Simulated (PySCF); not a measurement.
GaF

```yaml
atoms:
  - { symbol: Ga, position_ang: [0.0000, 0.0000, -0.3876] }
  - { symbol: F, position_ang: [0.0000, 0.0000, 1.4064] }
```

Theory: PBE0/def2-TZVPPD, non-relativistic Hamiltonian with scalar-relativistic core potentials where named, at a bond length of 1.794 Å (PySCF).

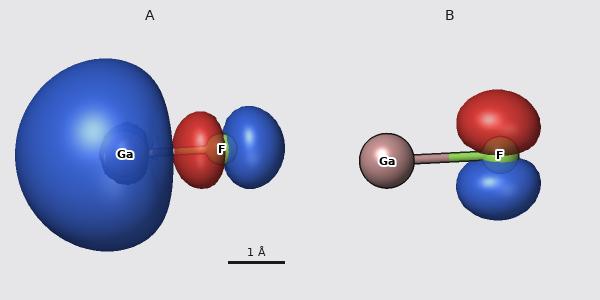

Figure 1. Two frontier orbitals, each drawn at the value that holds 80 % of its norm (blue and red are the two phases), in no order; of a degenerate pair one member is drawn.

> Name the orbitals and rank them from lowest to highest energy.

Orbital B: π, occupied, −10.52 eV; mainly on F (95 %).
Orbital A: σ, occupied, −7.86 eV; mainly on Ga (85 %).

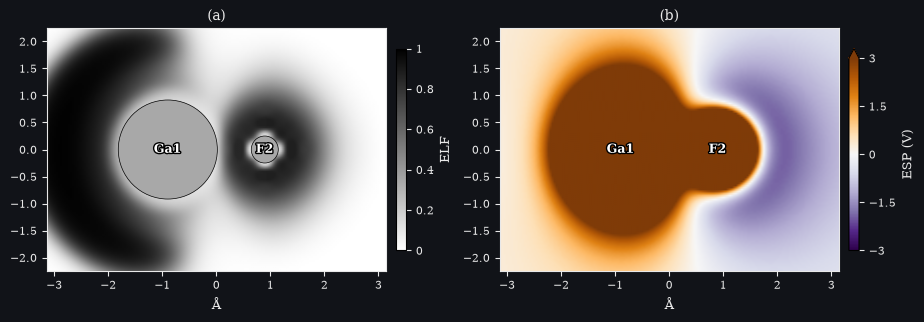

Figure 2. (a) electron localisation function; (b) molecular electrostatic potential on a plane that holds the molecular axis. Grey discs cover the atomic cores in the ELF map.

> What does the map show?

Atoms in the plane: Ga and F. Ga–F (1.79 Å): the ELF peaks at about 0.85 in the valence shell of F, 0.5 Å from its nucleus, and is about 0.15 at the midpoint. The ELF also peaks beside F2, away from the bonds: lone-pair regions. In this plane, outside the dense part of the molecule, the potential is most negative (−1.9 V) near F2.

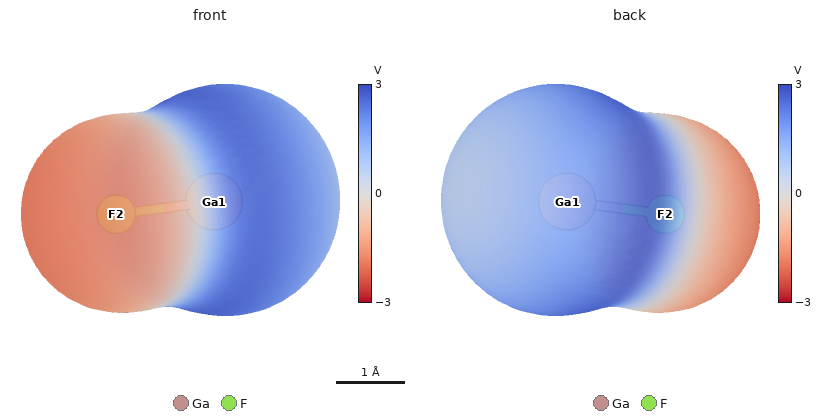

Figure 3. The electrostatic potential painted on the density surface at 0.004 e/bohr³, seen from the front and from behind; red is negative and blue positive.

> Describe the electrostatic potential map.

The most negative region (about −1.9 V, or −44 kcal/mol for a unit charge) lies over F2, the most positive (about +2.6 V, or +60 kcal/mol for a unit charge) over Ga1.
